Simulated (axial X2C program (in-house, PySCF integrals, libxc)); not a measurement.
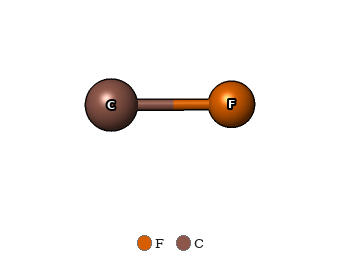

Fig. 1: The molecule at the reference distance of 1.271 Å.

Relativistic diatomic calculation for FC

FC, single determinant with Ω = 3/2 (not the lowest found). Computed at this level: PBE0, two-component X2C with atomic mean-field Coulomb and Gaunt terms, F dyall-av3z, C dyall-v3z (cores contracted) (axial X2C program (in-house, PySCF integrals, libxc)).

**Key numbers**

- outcome: converged
- bond length rₑ: 1.268 Å
- ωₑ: 1334 cm⁻¹
- energy at the minimum: −137.79517 hartree
- depth below the fragments: 5.74 eV
- hardware: 1 thread of Arm Neoverse V2, 24 GiB of memory available, shared host
- wall time: 1.1 s

**Remarks**

Limits: 9 of the 10 points asked for were kept.

**Input file**
```
{"zs": [9, 6], "q": 0, "bas": ["dyall-av3z", "dyall-v3z"], "levels": ["PBE0", "HF", "PBE"], "cc": true, "r0": 1.39, "thr": -2.0, "nmax": 90, "npts": 10, "nst": 2, "ntry": 6}
```

The line is the task of a batch: nuclear charges, charge, bases, the levels to run, a first guess of the distance and further settings. This report covers PBE0 with spin-orbit coupling. The log is that of the reference distance 1.271 Å, started from orbitals converged before.

The run was one of a batch that the task file lists, launched with:
```bash
python <driver script> task.json out
```

**Log**
```
two-component X2C + atomic mean field  PBE0
basis functions 96  fitting functions 530  grid points 4348
iter        total energy     max residual
   1       -137.795159859     1.90e-05
   2       -137.795159861     2.10e-05
   3       -137.795159862     5.35e-06
converged
one-electron -234.11104790  Coulomb 89.43186882  exact exchange -3.77719645  xc functional -11.81319854  nuclear repulsion 22.48274539  atomic mean-field constant -0.00833118
```

**The points of the curve**

| R (Å) | E (hartree) | dipole (D; origin at the first atom, positive when the second is positive) | highest filled (eV) | lowest empty (eV) |
| --- | --- | --- | --- | --- |
| 1.106 | −137.760255 | −1.76 | −4.95 | −1.92 |
| 1.157 | −137.780747 | −1.47 | −5.37 | −2.30 |
| 1.195 | −137.789498 | −1.25 | −5.66 | −2.57 |
| 1.233 | −137.793984 | −1.03 | −5.94 | −2.83 |
| 1.271 | −137.795160 | −0.81 | −6.20 | −3.07 |
| 1.315 | −137.793376 | −0.54 | −6.49 | −3.34 |
| 1.360 | −137.789076 | −0.28 | −6.75 | −3.59 |
| 1.417 | −137.780965 | 0.07 | −7.07 | −3.90 |
| 1.487 | −137.768510 | 0.49 | −7.43 | −4.24 |

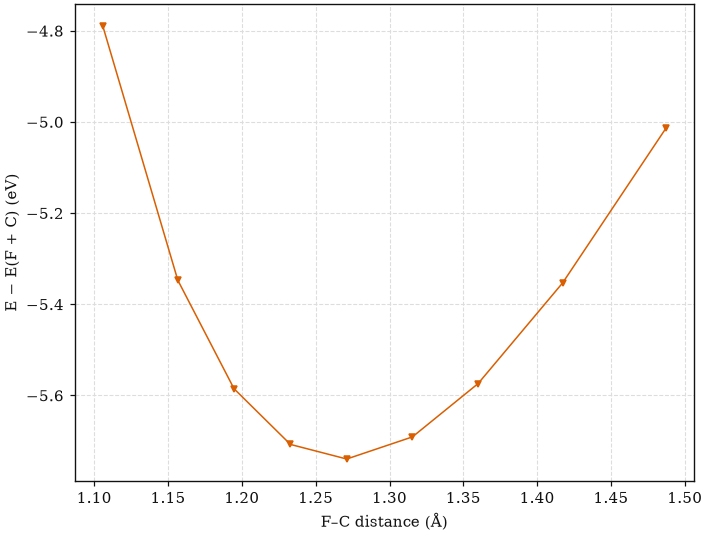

Fig. 2: Energy at 9 bond lengths, for one set of occupations held fixed; the line joins the points. A polynomial of degree 6 through 9 points gives rₑ = 1.268 Å, ωₑ = 1334 cm⁻¹, ωₑxₑ = 11 cm⁻¹ and Bₑ = 1.426 cm⁻¹. The minimum lies 5.74 eV below F + C, each computed as one determinant at the same level.

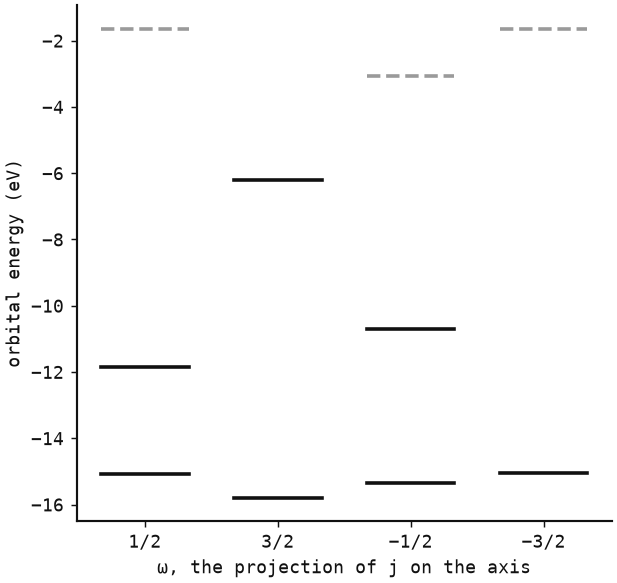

Fig. 3: Orbital energies near the frontier at 1.27 Å, filled (solid) and empty (dashed). The highest filled spinor (3/2; 74 % C p, 14 % F p) lies at −6.20 eV, the lowest empty one (−1/2; 74 % C p, 13 % F p) at −3.07 eV.
